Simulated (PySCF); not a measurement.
# C$_{2}$H$_{3}$BrCl$_{4}$Si: what the fields show

```xyz
11

Cl   -2.9619   -0.1606    0.0274
C    -1.2426   -0.6449   -0.0728
C    -0.3307    0.5546    0.0569
Br   -0.6181    1.7642   -1.4736
Si    1.5422    0.0876    0.1573
Cl    2.6211    1.7657    0.3539
Cl    1.7517   -1.0887    1.7890
Cl    2.0396   -0.9276   -1.5023
H    -1.1070   -1.1492   -1.0295
H    -1.0629   -1.3454    0.7435
H    -0.6261    1.1471    0.9244
```

Geometry: GFN2-xTB.

Level of theory: PySCF, CAM-B3LYP/def2-SVPD, SCF density, gas phase.

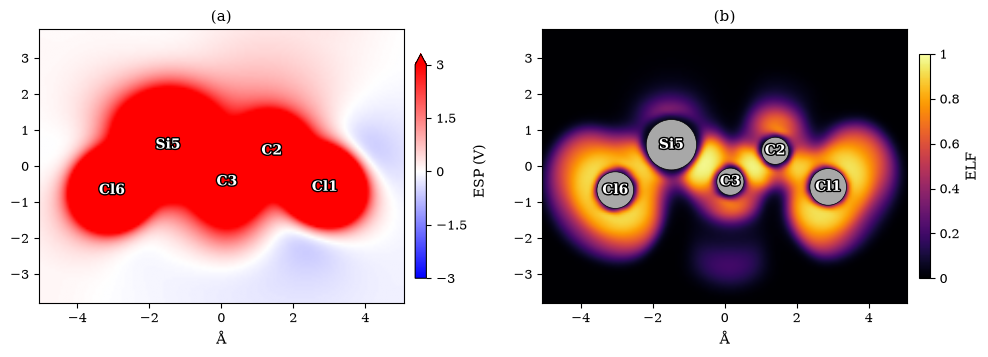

Figure 1. (a) molecular electrostatic potential; (b) electron localisation function on the plane of atoms C2, C3 and Si5. Grey discs cover the atomic cores in the ELF map.

Question: Interpret the plot.

Answer: Atoms in the plane: Cl, C and Si.
C–C (1.51 Å): the ELF peaks at about 0.95 between the atoms; a covalent bond.
C–Cl (1.79 Å): the ELF peaks at about 0.90 between the atoms; a covalent bond.
C–Si (1.93 Å): the ELF peaks at about 1 between the atoms, as expected for a covalent bond.
Si–Cl (2.00 Å): the ELF peaks at about 0.90 between the atoms, as expected for a polar covalent bond.
The ELF also peaks beside Cl6 and Cl1, away from the bonds: lone-pair regions.
In this plane, outside the dense part of the molecule, the potential is most negative (−0.6 V) near Cl1.

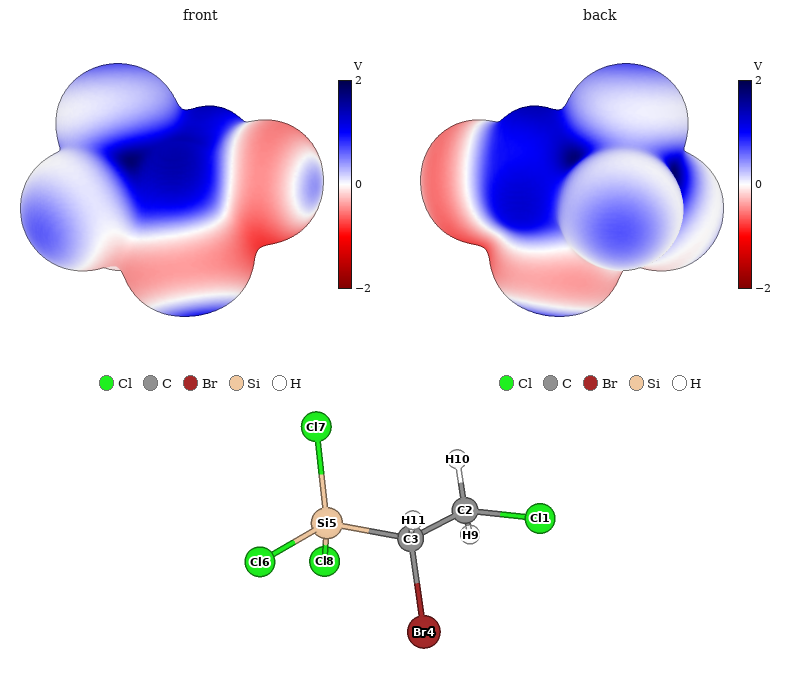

Figure 2. The molecular electrostatic potential painted on the density surface at 0.002 e/bohr³, seen from the front and from behind; the colour scale runs from red (negative) to blue (positive). The bare structure is drawn below in the same view.

Question: Where is the surface potential most negative and most positive?

Answer: The most negative region (about −0.7 V) lies over Cl1 and Br4, the most positive (about +1.7 V) over C2 and Si5. Cl1 shows a σ-hole: about +0.4 V at the tip opposite its bond, against about −0.5 V on its flanks. Br4 shows a σ-hole: about +0.9 V at the tip opposite its bond, against about −0.4 V on its flanks. Cl6 shows a σ-hole: about +0.6 V at the tip opposite its bond, against about 0.0 V on its flanks. Cl8 shows a σ-hole: about +0.7 V at the tip opposite its bond, against about +0.2 V on its flanks.

Question: How polar is the molecule by this calculation?

Answer: Its dipole moment is 1.57 D.

Run time: the TDDFT CAM-B3LYP/def2-SVPD run behind this (11 atoms in its input) took 2.7 min on one thread of Arm Neoverse N1, with a peak memory of 1.1 GiB. The host was shared with other jobs.
